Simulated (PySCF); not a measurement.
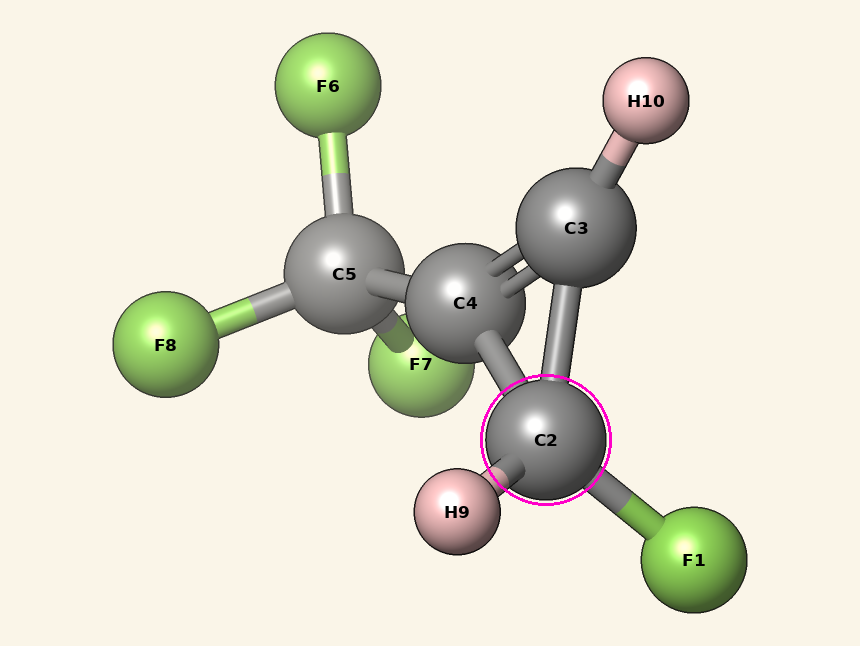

Depth is shown by fading: the farther an atom, the more it takes the colour of the background. Circles mark the stereogenic atoms. Computed geometry: PBE0-D3(BJ)/def2-SVP optimisation. No frequency run is at hand to confirm it as a minimum.

Give the R/S and E/Z labels.

C2: S (priorities F1 > C4 > C3 > H9).

Write the isomeric SMILES.

F[C@H]1C=C1C(F)(F)F

Cost: the PBE0-D3(BJ)/def2-SVP geometry optimisation behind this (10 atoms in its input) took 57 s (wall time) on one thread of Arm Neoverse V2, with a peak memory of 0.51 GiB. The host was shared, so the time is rough.
